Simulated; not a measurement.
# SiH4···H2O: what the fields show

The calculation's input:

```
crystal:
  periodic: [false, false, false]
  atoms:
    - { symbol: Si, position_ang: [0.0, 0.0, 0.0] }
    - { symbol: O, position_ang: [0.0, 0.0, 2.03] }
    - { symbol: H, position_ang: [-0.9095, -0.2814, 2.3671] }
    - { symbol: H, position_ang: [1.3768, 0.0, -0.4862] }
    - { symbol: H, position_ang: [-0.6877, 1.1914, -0.4862] }
    - { symbol: H, position_ang: [-0.6877, -1.1914, -0.4862] }
    - { symbol: H, position_ang: [0.9186, -1.3949, 0.555] }
    - { symbol: H, position_ang: [0.7199, -1.0931, 1.4744] }
basis:
  gaussian: { orbitals: def2-SVP }
hamiltonian:
  xc: pbe0
relax:
  f_tol: 0.15
  max_steps: 25
  restrain:
    - { distance: [0, 6], at: 1.46, k: 30.0 }
    - { distance: [7, 1], at: 1.01, k: 30.0 }
    - { distance: [0, 1], at: 2.88, k: 30.0 }
    - { distance: [7, 6], at: 1.86, k: 30.0 }
output:
  orbitals: {}
```

Launched as:

```sh
dft run input.yaml --threads 1 --pin off --max-ram 2048MiB --backend cpu --events-out ev --progress --plain --runs-dir out
```

The fields are those of the run's last geometry, not of the input's.

Not at a stationary point (largest force 1.0 eV/Å).

The calculation used RKS PBE0/def2-SVP.

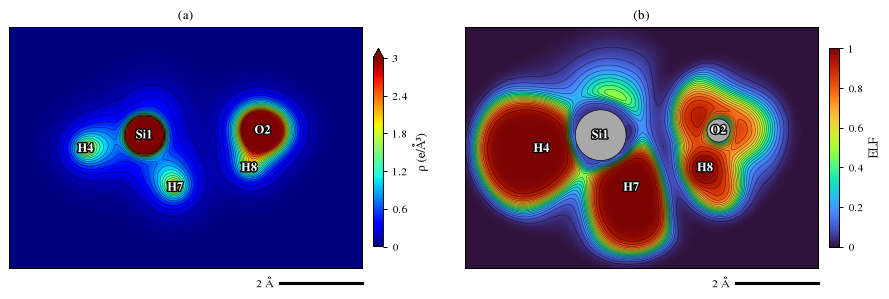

Figure 1. (a) total electron density; (b) electron localisation function on the plane of atoms H4, Si1 and H7. Grey discs cover the atomic cores in the ELF map.

### Read the bonding off the picture.

- Atoms in the plane: Si, O and H.
- H7···H8 (1.87 Å): the density falls to about 0.12 e/Å³ on the way; the ELF dips to about 0.10 between them.
- O–H (0.98 Å): ρ is about 3.6 e/Å³ halfway; the ELF climbs to about 1 towards the hydrogen, as it does in any bond to H; an ordinary covalent bond to hydrogen.
- Si–H (1.47 Å): the density is about 0.76 e/Å³ at the midpoint; the ELF climbs to about 1 towards the hydrogen.
- The ELF also peaks beside O2, away from the bonds: lone-pair regions.

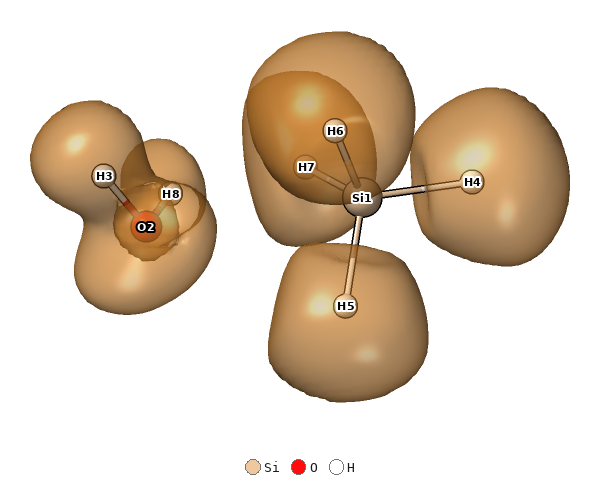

Figure 2. Isosurface of the electron localisation function at 0.75 (orange), seen from one side. Only the valence region is drawn (cores and ρ < 0.01 e/Å³ removed).

### Identify the bonds, lone pairs and shells in this picture.

The surface consists of four regions around hydrogen nuclei and one joined region spread over several atoms (H, O), in which their bonds and any lone pairs are merged.


 O–H (0.97 Å): the ELF climbs to about 1 towards the hydrogen: an ordinary covalent bond to hydrogen.

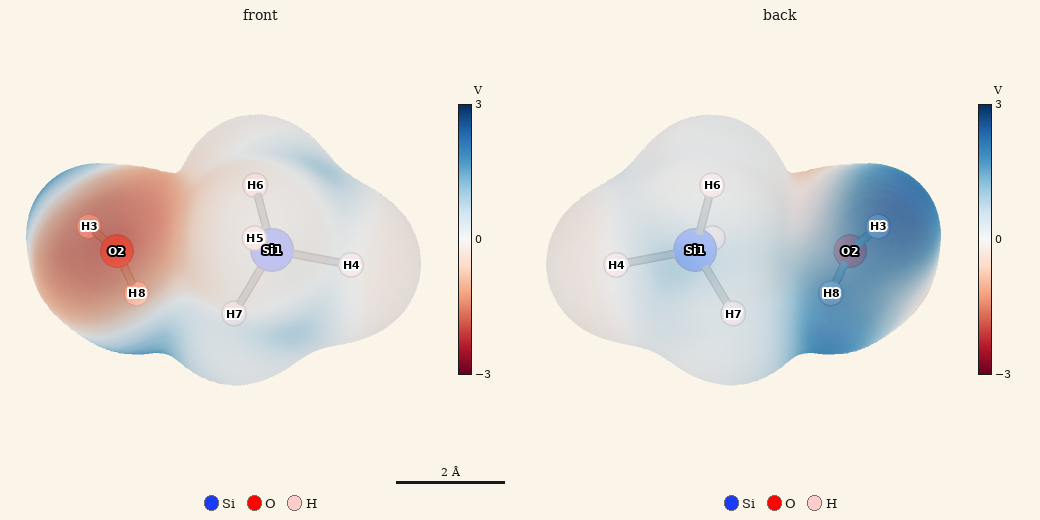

Figure 3. The electrostatic potential painted on the density surface at 0.002 e/bohr³, seen from the front and from behind; red is negative and blue positive.

### Where is the surface potential most negative and most positive?

The most negative region (about −1.7 V) lies over O2, the most positive (about +2.4 V) over H3. O2 is a likely acceptor of a hydrogen bond.

Run time: the PBE0/def2-SVP relaxation behind this (8 atoms in its input) took 25 s of wall time on one thread of Arm Neoverse V1, with a peak memory of 0.11 GiB. The host was shared with other jobs. The program was a development build.
